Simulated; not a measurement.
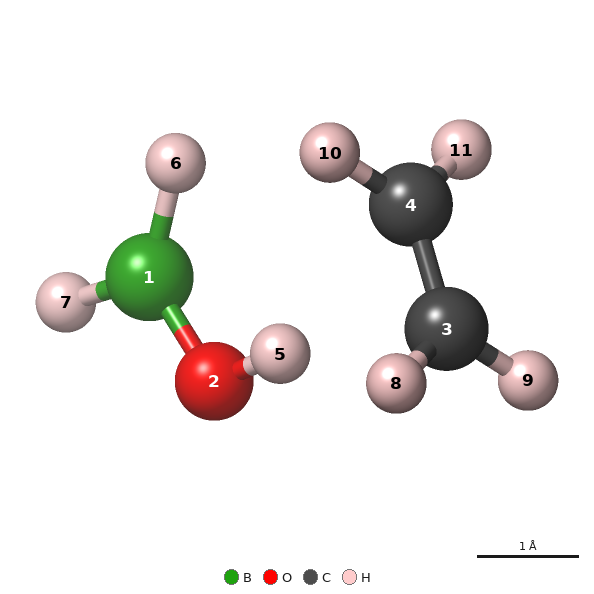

Atoms carry their numbers in the input. The geometry was computed by an optimisation with PBE0-D4/def2-TZVP.

**What is the geometry at C4?**

C4 has 3 neighbours (C3 at 1.33, H10 at 1.08, H11 at 1.08 Å); the arrangement is trigonal planar.

**Describe the coordination of atom 3.**

C3 has 3 neighbours (C4 at 1.33, H8 at 1.08, H9 at 1.08 Å); the arrangement is trigonal planar.

**What is the geometry at O2?**

O2 has 2 neighbours (B1 at 1.34, H5 at 0.97 Å); the arrangement is bent.

**Describe the coordination of atom 1.**

B1 has 3 neighbours (O2 at 1.34, H6 at 1.20, H7 at 1.20 Å); the arrangement is trigonal planar.

Cost: the PBE0-D4/def2-TZVP run behind this (11 atoms in its input) took 48 s of wall time on 4 threads (processor not recorded). The program was a development build.
